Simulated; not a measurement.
# C$_{3}$H$_{4}$OS (SMILES C=CC(O)=S): what the fields show

Input

```
crystal:
  periodic: [false, false, false]
  atoms:
    - {symbol: C, position_ang: [1.292293, -0.144557, -0.947127]}
    - {symbol: C, position_ang: [0.373893, -0.541035, -0.073161]}
    - {symbol: C, position_ang: [-0.698579, 0.322262, 0.420287]}
    - {symbol: O, position_ang: [-1.469664, -0.338499, 1.285899]}
    - {symbol: S, position_ang: [-0.975403, 1.879925, 0.015542]}
    - {symbol: H, position_ang: [1.278657, 0.866948, -1.338499]}
    - {symbol: H, position_ang: [2.069369, -0.818916, -1.285070]}
    - {symbol: H, position_ang: [0.375682, -1.550168, 0.326803]}
    - {symbol: H, position_ang: [-2.157750, 0.277840, 1.578026]}
basis:
  gaussian: {orbitals: def2-TZVPP}
hamiltonian: {xc: pbe0, dispersion: d4}
output: {orbitals: {seedname: orbitals}}
```

Run with:

```sh
dft run in.yaml --threads 2 --pin off --events-out ev --progress --plain --max-ram 4352MiB
```

Geometry: PBE0-D4/def2-TZVP.

These are results of RKS PBE0-D4/def2-TZVPP, not measurements.

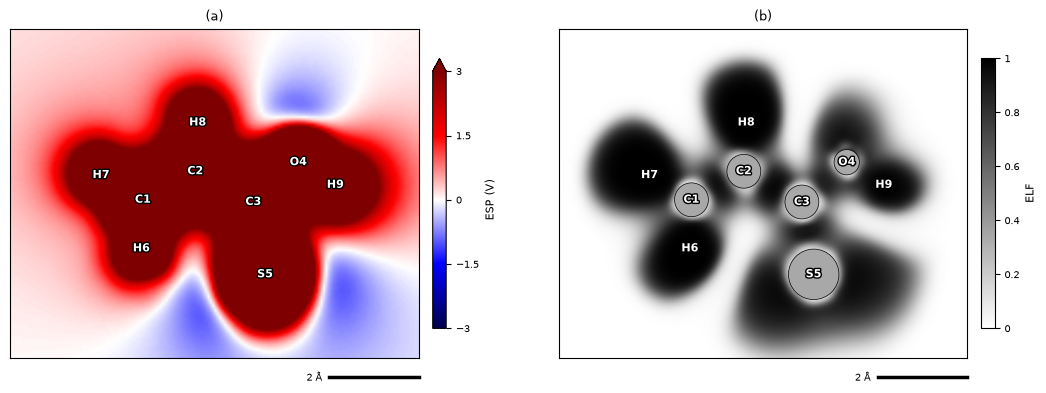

Figure 1. (a) electrostatic potential; (b) electron localisation function on the molecular plane. Grey discs cover the atomic cores in the ELF map.

Question: What do the fields say about this system?

Answer: Atoms in the plane: C, O, S and H. C–C (1.33 Å): the ELF peaks at about 0.95 between the atoms; a short, multiple covalent bond. C–O (1.33 Å): the ELF peaks at about 0.85 between the atoms; a shared but strongly polarised pair. C–S (1.63 Å): the ELF peaks at about 0.90 between the atoms (localised, covalent bonding). O–H (0.97 Å): the ELF climbs to about 1 towards the hydrogen, as it does in any bond to H: a covalent bond by its length. C–C (1.46 Å): the ELF peaks at about 0.95 between the atoms: localised, covalent bonding. The ELF also peaks beside S5 and O4, away from the bonds: lone-pair regions. In this plane, outside the dense part of the molecule, the potential is most negative (−1.0 V) near S5.

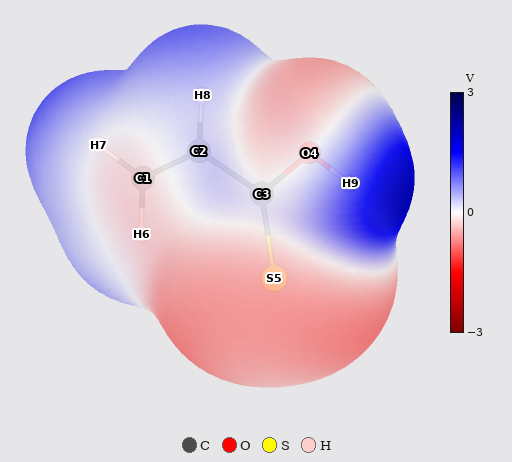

Figure 2. The electrostatic potential painted on the density surface at 0.001 e/bohr³, seen at a tilt; red is negative and blue positive.

Question: Where is the surface potential most negative and most positive?

Answer: The most negative region (about −0.7 V, or −16 kcal/mol for a unit charge) lies over S5, the most positive (about +2.0 V, or +46 kcal/mol for a unit charge) over H9.

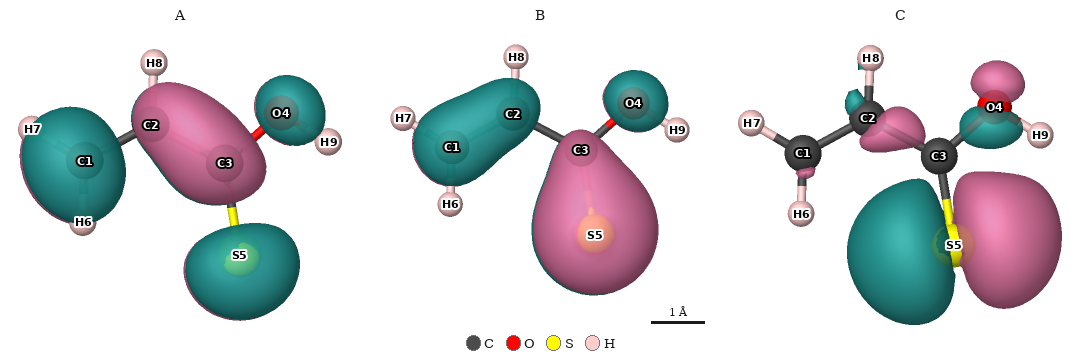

Figure 3. Three frontier orbitals at ±0.1 Å⁻³ᐟ² (teal and pink are the two phases), in no order.

Question: Which picture is the HOMO−1, the HOMO and the LUMO?

Answer: B is the HOMO−1 (−7.37 eV). By Hirshfeld shares it lies mainly on S5 (about 60 %), C1 (about 10 %), C3 (about 10 %), C2 (about 10 %) and O4 (about 5 %); it changes sign across the molecular plane (π type); π-bonding across C1–C2; π-antibonding (a node) across C2–C3 and C3–O4. C is the HOMO (−6.81 eV). By Hirshfeld shares it lies mainly on S5 (about 80 %); it is symmetric in the molecular plane (an in-plane orbital: σ, lone-pair or in-plane π type); largely a lone pair of S5. A is the LUMO (−2.30 eV). It lies mainly on S5 (about 25 %), C3 (about 25 %), C1 (about 25 %), C2 (about 10 %) and O4 (about 10 %); it changes sign across the molecular plane (π type); π-bonding across C2–C3; π-antibonding (a node) across C1–C2, C3–O4 and C3–S5.

Question: What is the HOMO–LUMO gap?

Answer: 4.51 eV between the orbital energies.

Run time: the PBE0-D4/def2-TZVPP single point behind this (9 atoms in its input) took 4 s of wall time on 2 threads of Arm Neoverse V2. The host was shared, and the program was a development build.
